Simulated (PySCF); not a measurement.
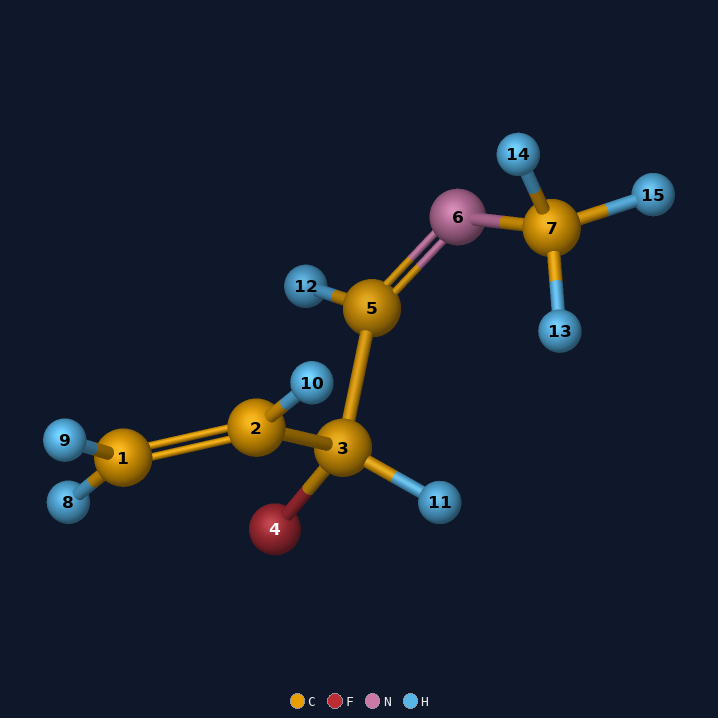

The atoms are numbered. Computed geometry: GFN2-xTB optimisation. No frequency run is at hand to confirm it as a minimum.

Give the bond lengths.

```csv
bond,length (Å),order
C1–C2,1.320,double
C1–H8,1.077,single
C1–H9,1.076,single
C2–C3,1.502,single
C2–H10,1.081,single
C3–F4,1.380,single
C3–C5,1.519,single
C3–H11,1.100,single
C5–N6,1.250,double
C5–H12,1.085,single
N6–C7,1.429,single
C7–H13,1.095,single
C7–H14,1.091,single
C7–H15,1.091,single
```

The TDDFT PBE0/def2-SVPD run behind this (15 atoms in its input) took 34 s on one thread (processor not recorded).
